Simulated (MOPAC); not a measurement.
# C2H4N2O2 (oxamide) at PM6-DH2X

What is the vertical ionisation energy of C2H4N2O2 (oxamide) at PM6-DH2X? 

The calculation is run with MOPAC 23.2.5.

6 further runs of the same task are left out: 1 that didn't finish, 5 set aside as unsound or not needed.

## (1) Starting point

The species is C2H4N2O2 (10 atoms), meant as a singlet with charge 0. SMILES: `NC(=O)C(N)=O`. Geometry: optimised at PM6-DH2X. This is one conformer, not always the lowest.

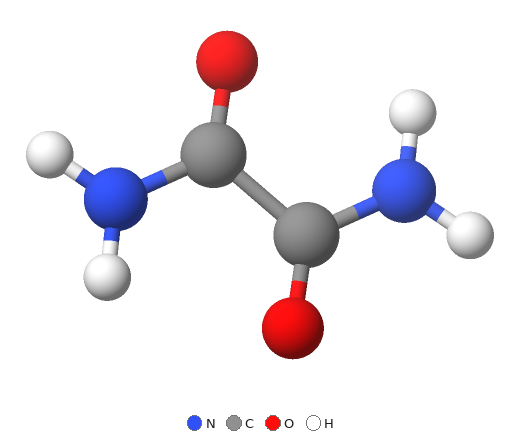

The structure, seen from a chosen angle (nitrogen blue, carbon grey, oxygen red, hydrogen white).

## (2) Vibrational wavenumbers at PM6-DH2X

Input file job.mop:

```
FORCE THERMO(298,398,100) PM6-DH2X AUX(PRECISION=6) T=10M THREADS=1


N     -0.150566 +1    -1.816849 +1    -0.222289 +1
C      0.481699 +1    -0.601377 +1    -0.106991 +1
O      1.691039 +1    -0.461852 +1    -0.157425 +1
C     -0.488347 +1     0.594970 +1     0.096122 +1
N      0.144343 +1     1.809801 +1     0.215812 +1
O     -1.697848 +1     0.455852 +1     0.143496 +1
H      0.381273 +1    -2.662923 +1    -0.357014 +1
H     -1.158661 +1    -1.896981 +1    -0.176649 +1
H     -0.387184 +1     2.656035 +1     0.350662 +1
H      1.152545 +1     1.889503 +1     0.171552 +1
```

On the command line:

```sh
mopac job.mop
```

job.out:

```text
MOPAC v23.2.5
PM6-DH2X CALCULATION RESULTS

 *  PM6-DH2X   - CORRECT DISPERSION, HALOGEN AND HYDROGEN BOND TERMS USING PM6-DH2X
 *  FORCE      - FORCE CALCULATION SPECIFIED
 *  THREADS=1  - MULTI-THREADING NOT USED
 *  AUX        - OUTPUT AUXILIARY INFORMATION
 *  THERMO     - THERMODYNAMIC QUANTITIES TO BE CALCULATED
FORCE THERMO(298,398,100) PM6-DH2X AUX(PRECISION=6) T=10M THREADS=1

   ATOM   CHEMICAL          X               Y               Z
  NUMBER   SYMBOL      (ANGSTROMS)     (ANGSTROMS)     (ANGSTROMS)

     1       N         -0.15056600  *  -1.81684900  *  -0.22228900  *
     2       C          0.48169900  *  -0.60137700  *  -0.10699100  *
     3       O          1.69103900  *  -0.46185200  *  -0.15742500  *
[... 6 lines of this table left out ...]
    10       H          1.15254500  *   1.88950300  *   0.17155200  *

          CARTESIAN COORDINATES

    NO.       ATOM           X           Y           Z

     1         N         -0.1506     -1.8168     -0.2223
     2         C          0.4817     -0.6014     -0.1070
     3         O          1.6910     -0.4619     -0.1574
[... 6 lines of this table left out ...]
    10         H          1.1525      1.8895      0.1716

           Empirical Formula: C2 H4 N2 O2  =    10 atoms

      MOLECULAR POINT GROUP   :   C2h

      RHF CALCULATION, NO. OF DOUBLY OCCUPIED LEVELS = 17

          HEAT OF FORMATION =     -83.145240 KCALS/MOLE

          CARTESIAN COORDINATE DERIVATIVES

   NUMBER  ATOM         X            Y            Z

     1       N     -0.004506    -0.006322     0.002454
     2       C     -0.000390    -0.005138     0.004181
     3       O      0.000018    -0.007587     0.014109
[... 6 lines of this table left out ...]
    10       H      0.006297     0.006665    -0.014367

 DIPOLE           X         Y         Z       TOTAL
 POINT-CHG.    -0.000     0.000    -0.011     0.011
 HYBRID         0.000     0.000     0.001     0.001
 SUM           -0.000     0.000    -0.010     0.010

          GRADIENT NORM =   0.03998

          MOLECULAR WEIGHT =   88.07

          ROTATIONAL CONSTANTS IN CM(-1)

          A =    0.18939605   B =    0.11733313   C =    0.07244983

           PRINCIPAL MOMENTS OF INERTIA IN UNITS OF 10**(-40)*GRAM-CM**2

          A =      147.8001   B =      238.5750   C =      386.3743

          ORIENTATION OF MOLECULE IN FORCE CALCULATION

    NO.       ATOM         X         Y         Z

     1          N      -1.6892    0.7103    0.0005
     2          C      -0.3143    0.7103    0.0005
     3          O       0.3610    1.7245    0.0005
[... 6 lines of this table left out ...]
    10          H       2.2196    0.1521   -0.0067

    FIRST DERIVATIVES WILL BE USED IN THE CALCULATION OF SECOND DERIVATIVES

          ESTIMATED TIME TO COMPLETE CALCULATION =        0.47 SECONDS

    FOR POINT-GROUP C2h  THERE ARE   4 UNIQUE SYMMETRY FUNCTIONS.

 STEP:   1 TIME =     0.01 SECS, INTEGRAL =      0.01 TIME LEFT:    599.98
 STEP:   2 TIME =     0.01 SECS, INTEGRAL =      0.02 TIME LEFT:    599.98
 STEP:   3 TIME =     0.00 SECS, INTEGRAL =      0.02 TIME LEFT:    599.98
 STEP:   4 TIME =     0.01 SECS, INTEGRAL =      0.02 TIME LEFT:    599.97
 STEP:   5 TIME =     0.01 SECS, INTEGRAL =      0.03 TIME LEFT:    599.96
 STEP:   6 TIME =     0.01 SECS, INTEGRAL =      0.04 TIME LEFT:    599.95
 STEP:   7 TIME =     0.01 SECS, INTEGRAL =      0.05 TIME LEFT:    599.95
 STEP:   8 TIME =     0.00 SECS, INTEGRAL =      0.05 TIME LEFT:    599.95
 STEP:   9 TIME =     0.01 SECS, INTEGRAL =      0.05 TIME LEFT:    599.94
 STEP:  10                       INTEGRAL =      0.05 TIME LEFT:    599.94
 STEP:  11                       INTEGRAL =      0.05 TIME LEFT:    599.94
 STEP:  12                       INTEGRAL =      0.05 TIME LEFT:    599.94
 STEP:  13                       INTEGRAL =      0.05 TIME LEFT:    599.94
 STEP:  14                       INTEGRAL =      0.05 TIME LEFT:    599.94
 STEP:  15                       INTEGRAL =      0.05 TIME LEFT:    599.94
 STEP:  16                       INTEGRAL =      0.05 TIME LEFT:    599.94
 STEP:  17                       INTEGRAL =      0.05 TIME LEFT:    599.94
 STEP:  18                       INTEGRAL =      0.05 TIME LEFT:    599.94
 STEP:  19 TIME =     0.01 SECS, INTEGRAL =      0.06 TIME LEFT:    599.93
 STEP:  20 TIME =     0.00 SECS, INTEGRAL =      0.06 TIME LEFT:    599.93
 STEP:  21 TIME =     0.01 SECS, INTEGRAL =      0.07 TIME LEFT:    599.92
 STEP:  22 TIME =     0.01 SECS, INTEGRAL =      0.08 TIME LEFT:    599.91
 STEP:  23 TIME =     0.00 SECS, INTEGRAL =      0.08 TIME LEFT:    599.91
 STEP:  24 TIME =     0.01 SECS, INTEGRAL =      0.09 TIME LEFT:    599.91
 STEP:  25                       INTEGRAL =      0.09 TIME LEFT:    599.91
 STEP:  26                       INTEGRAL =      0.09 TIME LEFT:    599.91
 STEP:  27                       INTEGRAL =      0.09 TIME LEFT:    599.91
 STEP:  28                       INTEGRAL =      0.09 TIME LEFT:    599.91
 STEP:  29                       INTEGRAL =      0.09 TIME LEFT:    599.91
 STEP:  30                       INTEGRAL =      0.09 TIME LEFT:    599.91

(To convert to Hartree/Bohr^2, multiply by (10^(-21) x N x a0^2)/(4.184 x 627.51) =  0.0642)

           FORCE MATRIX IN MILLIDYNES/ANGSTROM

                  N  1       C  2       O  3       C  4       N  5       O  6
 ------------------------------------------------------------------------------
     N    1  13.783438
     C    2   6.216609  17.537616
     O    3   1.895339  10.760007  13.008855
[... 11 lines left out ...]
          HEAT OF FORMATION =     -83.145240 KCALS/MOLE
[... 35 lines left out ...]
           MASS-WEIGHTED COORDINATE ANALYSIS (NORMAL COORDINATES)
[... 35 lines left out ...]
 TRANSITION DIPOLE   0.7549         C  4 -- N  5         +19.8% (288.9%)      0.0%
[... 7 lines left out ...]
 TRANSITION DIPOLE   0.8160         C  4 -- N  5         +19.4% (238.1%)      0.0%
[... 8 lines left out ...]
 TRANSITION DIPOLE   0.0000         C  4 -- N  5         +17.6% (117.3%)      0.8%
[... 7 lines left out ...]
 TRANSITION DIPOLE   0.1641         C  2 -- O  3         +19.3% ( 87.1%)      0.0%
[... 7 lines left out ...]
 TRANSITION DIPOLE   0.0000         N  1 -- C  2         +13.7% (102.6%)      4.8%
[... 7 lines left out ...]
 TRANSITION DIPOLE   0.0001         N  1 -- H  8         +23.9% ( 62.2%)      0.0%
[... 7 lines left out ...]
 TRANSITION DIPOLE   1.0286         C  4 -- N  5         +13.3% ( 88.4%)      0.6%
[... 7 lines left out ...]
 TRANSITION DIPOLE   2.6648         N  5 -- H 10         +28.6% ( 57.2%)      0.0%
[... 7 lines left out ...]
 TRANSITION DIPOLE   0.0000         N  5 -- H  9         +30.1% ( 53.7%)      0.0%
[... 7 lines left out ...]
 TRANSITION DIPOLE   0.6073         N  5 -- H  9         +13.9% ( 37.8%)      0.0%
[... 7 lines left out ...]
 TRANSITION DIPOLE   0.0000         C  2 -- O  3         +15.8% ( 52.1%)      0.0%
[... 7 lines left out ...]
 TRANSITION DIPOLE   0.0000         C  4 -- N  5         +11.3% ( 64.8%)     26.6%
[... 7 lines left out ...]
 TRANSITION DIPOLE   0.6614         N  1 -- H  7         +20.7% ( 58.5%)      6.3%
[... 5 lines left out ...]
 VIBRATION         14    4Ag          ATOM PAIR      ENERGY CONTRIBUTION    RADIAL
 FREQUENCY          1140.60         N  1 -- H  8         +19.4% ( 56.3%)     35.5%
 TRANSITION DIPOLE   0.0000         N  5 -- H 10         +19.4% ( 56.3%)     35.5%
 TRAVEL (Ang.)       0.2736         N  1 -- H  7         +18.4% ( 54.8%)      3.9%
 REDUCED MASS        0.7900         N  5 -- H  9         +18.4% ( 54.8%)      3.9%
 EFFECTIVE MASS      6.8974
 FORCE CONSTANT      0.6056

 VIBRATION         15    4Bu          ATOM PAIR      ENERGY CONTRIBUTION    RADIAL
 FREQUENCY          1372.67         N  1 -- C  2         +21.5% ( 63.7%)     83.7%
 TRANSITION DIPOLE   3.2102         C  4 -- N  5         +21.5% ( 63.7%)     83.7%
 TRAVEL (Ang.)       0.1555         C  2 -- C  4         +13.2% ( 49.8%)      0.0%
 REDUCED MASS        2.0304         C  2 -- O  3         +10.4% ( 44.3%)     16.0%
 EFFECTIVE MASS     11.7484         C  4 -- O  6         +10.4% ( 44.3%)     16.0%
 FORCE CONSTANT      2.2541

 VIBRATION         16    5Ag          ATOM PAIR      ENERGY CONTRIBUTION    RADIAL
 FREQUENCY          1409.07         C  2 -- C  4         +25.1% ( 70.6%)     66.8%
 TRANSITION DIPOLE   0.0000         C  4 -- N  5         +19.5% ( 62.2%)     82.2%
 TRAVEL (Ang.)       0.1332         N  1 -- C  2         +19.5% ( 62.2%)     82.2%
 REDUCED MASS        2.6971         C  4 -- O  6         +10.7% ( 46.1%)      0.4%
 EFFECTIVE MASS     10.5622         C  2 -- O  3         +10.7% ( 46.1%)      0.4%
 FORCE CONSTANT      3.1551

 VIBRATION         17    6Ag          ATOM PAIR      ENERGY CONTRIBUTION    RADIAL
 FREQUENCY          1581.41         N  5 -- H 10         +22.0% ( 46.9%)      0.8%
 TRANSITION DIPOLE   0.0000         N  1 -- H  8         +22.0% ( 46.9%)      0.8%
 TRAVEL (Ang.)       0.3652         N  5 -- H  9         +16.8% ( 41.0%)      3.0%
 REDUCED MASS        0.3197         N  1 -- H  7         +16.8% ( 41.0%)      3.0%
 EFFECTIVE MASS      3.4387
 FORCE CONSTANT      0.4711

 VIBRATION         18    5Bu          ATOM PAIR      ENERGY CONTRIBUTION    RADIAL
 FREQUENCY          1581.95         N  1 -- H  8         +23.7% ( 47.0%)      1.1%
 TRANSITION DIPOLE   1.0833         N  5 -- H 10         +23.7% ( 47.0%)      1.1%
 TRAVEL (Ang.)       0.3617         N  1 -- H  7         +20.4% ( 43.7%)      2.4%
 REDUCED MASS        0.3258         N  5 -- H  9         +20.4% ( 43.7%)      2.4%
 EFFECTIVE MASS      2.6178
 FORCE CONSTANT      0.4804

 VIBRATION         19    7Ag          ATOM PAIR      ENERGY CONTRIBUTION    RADIAL
 FREQUENCY          1756.48         C  2 -- O  3         +24.3% ( 68.4%)     99.9%
 TRANSITION DIPOLE   0.0000         C  4 -- O  6         +24.3% ( 68.4%)     99.9%
 TRAVEL (Ang.)       0.1099         C  2 -- C  4         +23.3% ( 67.0%)     24.2%
 REDUCED MASS        3.1811         N  1 -- C  2         +12.7% ( 49.5%)     45.2%
 EFFECTIVE MASS     12.7605         C  4 -- N  5         +12.7% ( 49.5%)     45.2%
 FORCE CONSTANT      5.7825

 VIBRATION         20    6Bu          ATOM PAIR      ENERGY CONTRIBUTION    RADIAL
 FREQUENCY          1801.96         C  2 -- O  3         +25.2% ( 67.4%)     99.1%
 TRANSITION DIPOLE   7.8136         C  4 -- O  6         +25.2% ( 67.4%)     99.1%
 TRAVEL (Ang.)       0.1071         C  2 -- C  4         +22.5% ( 63.7%)      0.0%
 REDUCED MASS        3.2616         N  1 -- C  2         +12.9% ( 48.2%)     57.2%
 EFFECTIVE MASS     13.1215         C  4 -- N  5         +12.9% ( 48.2%)     57.2%
 FORCE CONSTANT      6.2399

 VIBRATION         21    7Bu          ATOM PAIR      ENERGY CONTRIBUTION    RADIAL
 FREQUENCY          2780.91         N  5 -- H 10         +43.6% ( 66.0%)     98.9%
 TRANSITION DIPOLE   1.5545         N  1 -- H  8         +43.6% ( 66.0%)     98.9%
 TRAVEL (Ang.)       0.2556         N  5 -- H  9          +6.0% ( 24.5%)     70.5%
 REDUCED MASS        0.3712         N  1 -- H  7          +6.0% ( 24.5%)     70.5%
 EFFECTIVE MASS      1.2999
 FORCE CONSTANT      1.6912

 VIBRATION         22    8Ag          ATOM PAIR      ENERGY CONTRIBUTION    RADIAL
 FREQUENCY          2781.17         N  1 -- H  8         +46.0% ( 67.9%)     99.1%
 TRANSITION DIPOLE   0.0001         N  5 -- H 10         +46.0% ( 67.9%)     99.1%
 TRAVEL (Ang.)       0.2442         N  1 -- H  7          +3.6% ( 19.1%)     55.1%
 REDUCED MASS        0.4065         N  5 -- H  9          +3.6% ( 19.1%)     55.2%
 EFFECTIVE MASS      1.3234
 FORCE CONSTANT      1.8527

 VIBRATION         23    8Bu          ATOM PAIR      ENERGY CONTRIBUTION    RADIAL
 FREQUENCY          2810.99         N  1 -- H  7         +43.1% ( 66.6%)     99.9%
 TRANSITION DIPOLE   1.7025         N  5 -- H  9         +43.1% ( 66.6%)     99.9%
 TRAVEL (Ang.)       0.2501         N  1 -- H  8          +6.5% ( 25.8%)     90.3%
 REDUCED MASS        0.3835         N  5 -- H 10          +6.5% ( 25.8%)     90.3%
 EFFECTIVE MASS      1.4866
 FORCE CONSTANT      1.7854

 VIBRATION         24    9Ag          ATOM PAIR      ENERGY CONTRIBUTION    RADIAL
 FREQUENCY          2812.49         N  5 -- H  9         +45.5% ( 68.3%)    100.0%
 TRANSITION DIPOLE   0.0000         N  1 -- H  7         +45.5% ( 68.3%)    100.0%
 TRAVEL (Ang.)       0.2399         N  5 -- H 10          +4.1% ( 20.4%)     84.3%
 REDUCED MASS        0.4165         N  1 -- H  8          +4.1% ( 20.4%)     84.3%
 EFFECTIVE MASS      1.4724
 FORCE CONSTANT      1.9412

      SYMMETRY NUMBER FOR POINT-GROUP C2h =  2

          SYSTEM IS A GROUND STATE

          MOLECULE IS NOT LINEAR

          THERE ARE 24 GENUINE VIBRATIONS IN THIS SYSTEM
          THIS THERMODYNAMICS CALCULATION IS LIMITED TO
          MOLECULES WHICH HAVE NO INTERNAL ROTATIONS

                    CALCULATED THERMODYNAMIC PROPERTIES
                                          *
   TEMP. (K)   PARTITION FUNCTION   H.O.F.    ENTHALPY  HEAT CAPACITY ENTROPY
                                   KCAL/MOL   CAL/MOLE    CAL/K/MOL  CAL/K/MOL

 298.00  VIB.     0.1752D+02                  2138.2826    15.8300    12.8653
         ROT.     0.6584D+05                   888.2803     2.9808    25.0287
         INT.     0.1153D+07                  3026.5629    18.8108    37.8940
[... 13 lines of this table left out ...]
         TOT.                      -80.524    7128.3118    28.4809    84.7831

   *: NOTE: HEATS OF FORMATION ARE RELATIVE TO THE
            ELEMENTS IN THEIR STANDARD STATE AT 298K
              (=  Standard Enthalpy of Formation).

            Hvib:  Zero-point energy is not included.
                   frequencies of less than zero cm-1 are not included.
            Hrot = (3/2)RT
            Htra = (3/2)RT + pV = (5/2)RT

            Heat capacity is Cp, not Cv

           FORCE CONSTANT IN CARTESIAN COORDINATES (Millidynes/A)

    ATOM   CHEMICAL       X               Y               Z
   NUMBER   SYMBOL  FORCE CONSTANT  FORCE CONSTANT  FORCE CONSTANT

      1       N       11.140209        8.091532        0.562068
      2       C       11.877174       11.937286        2.283161
      3       O        4.817642        9.187549        0.453235
[... 6 lines of this table left out ...]
     10       H        2.083955        3.243312        0.190898

 *                    *
 * JOB ENDED NORMALLY *
 *                    *

 TOTAL JOB TIME:             0.11 SECONDS

 == MOPAC DONE ==
```

Wall time 0.12 s (1 thread of Arm Neoverse N1, shared host).

(Continued in part 2 of 2.)
